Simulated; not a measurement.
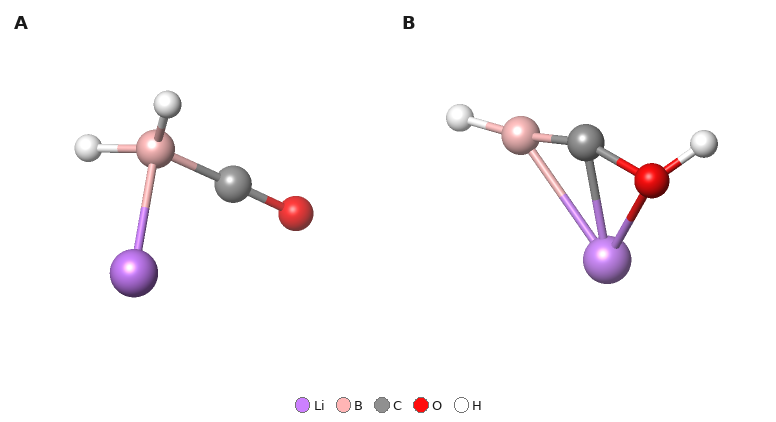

2 stationary structures of one formula. Geometries: PBE0-D4/def2-TZVP. Electronic energies: PBE0-D4/def2-TZVPP, without zero-point energy. No frequency run is at hand to confirm each as a minimum.

Which structure is the most stable?

A is lowest (Cs); B lies 36.8 kcal/mol above it (C1).

Give E(B) − E(A) in kcal/mol at these levels too: PBE-D4/def2-TZVPP; PBE0-D4/def2-TZVP; PBE0-D4/def2-TZVPP; ωB97M-V/def2-TZVPP; r2SCAN-D4/def2-TZVPP; RHF-CCSD(T) (frozen core)/def2-TZVPP; B3LYP-D4/def2-TZVPP.

```csv
level,E(B) − E(A) (kcal/mol)
PBE-D4/def2-TZVPP,+39.0
PBE0-D4/def2-TZVP,+37.8
PBE0-D4/def2-TZVPP,+36.8
ωB97M-V/def2-TZVPP,+35.2
r2SCAN-D4/def2-TZVPP,+38.8
RHF-CCSD(T) (frozen core)/def2-TZVPP,+33.5
B3LYP-D4/def2-TZVPP,+37.1
```

Cost: 14 timed runs behind this (inputs of 6 atoms) needed 1.9 to 33 s of wall time each (median 3.7 s), on 2 threads of Arm Neoverse N1. The hosts were shared with other jobs. The program was a development build.
